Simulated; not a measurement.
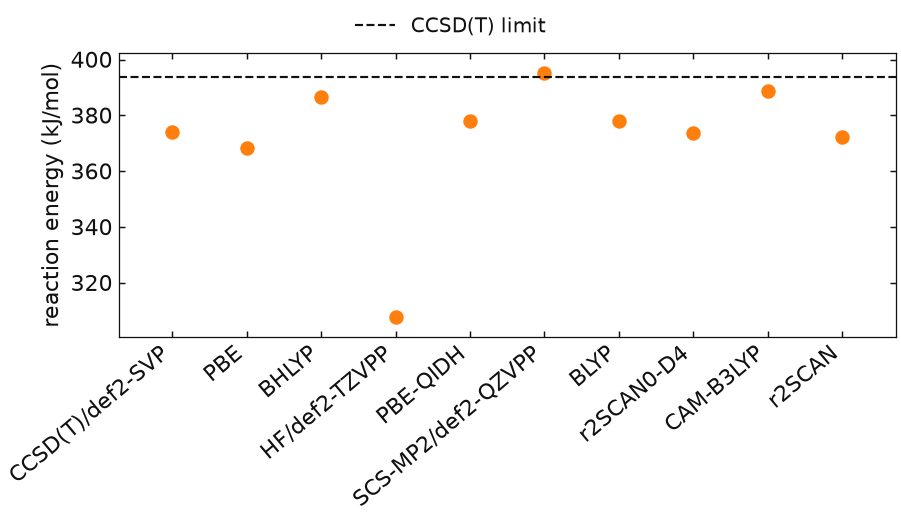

Electronic reaction energy of Si₃H₈ ([SiH3][SiH2][SiH3]) → H ([H]) [doublet] + Si₃H₇ ([SiH2][SiH2][SiH3]) [doublet] (SMILES in brackets) at several levels (functionals in def2-TZVPP unless a basis is named), isolated molecules at PBE0-D4 triple-zeta geometries, minima by their frequencies, no zero-point or thermal terms. The line is frozen-core CCSD(T) at the basis limit (MP2 extrapolated from triple and quadruple zeta, plus CCSD(T) less MP2 in a smaller set). PBE-QIDH holds a correlation term that converges slowly with the basis, so part of the distance to the limit is basis error. No dispersion term is added to PBE, BHLYP, PBE-QIDH, BLYP, CAM-B3LYP and r2SCAN. The distance of CCSD(T)/def2-SVP and SCS-MP2/def2-QZVPP to the limit includes basis error. The limit lies 7.4 kJ/mol from CCSD(T)/def2-TZVPP, so the line itself is uncertain by a part of that.

What do zero-point energy and temperature add?

Answer. Zero-point change −24.7 kJ/mol; at 298.15 K and 1 bar the CCSD(T) limit plus thermal terms gives an enthalpy of reaction of 374.9 and a free energy of 337.8 kJ/mol (harmonic PBE0-D4 modes, ideal gas).

Which level comes closest to the line (CCSD(T) limit), and which misses most?

Answer. Closest SCS-MP2/def2-QZVPP (395.2 kJ/mol), against 393.7 kJ/mol; farthest HF/def2-TZVPP (307.7 kJ/mol).
